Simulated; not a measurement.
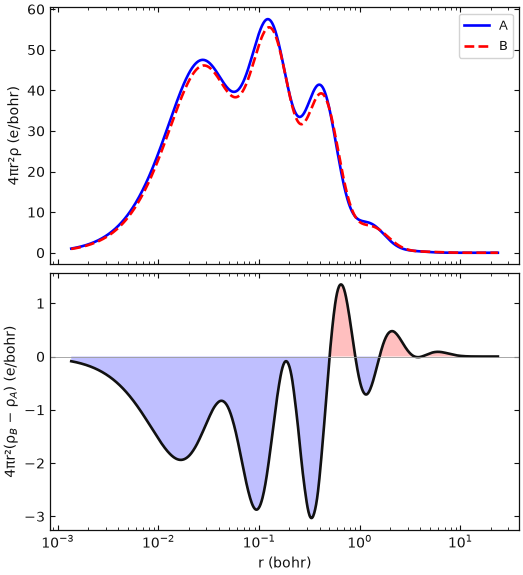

Two nuclei with the same 37 electrons, [Kr] 5s1 (high spin), were computed: Rb; Sr⁺. All numbers are computed, not measured: scalar-relativistic Kohn-Sham, LDA (Slater exchange, Perdew-Wang correlation), spin-polarised, spherical densities, finite nucleus (the in-house radial solver).

The plot shows both radial densities and the radial density of run B less that of run A; on the logarithmic r axis, areas aren't charges.

Question: Which run is A and which is B? Where does the charge move?

Answer: A is Sr⁺; B is Rb. B holds 1.1 electrons more than A where the difference is positive (most at r = 0.65 bohr) and 1.1 electrons fewer where it is negative (most at r = 0.33 bohr), with no net change. The larger nuclear charge draws every shell in.

Time and hardware: of two timed runs behind this, the shorter needed 4.7 s of wall time and the longer 4.8 s, on one thread (processor not recorded).
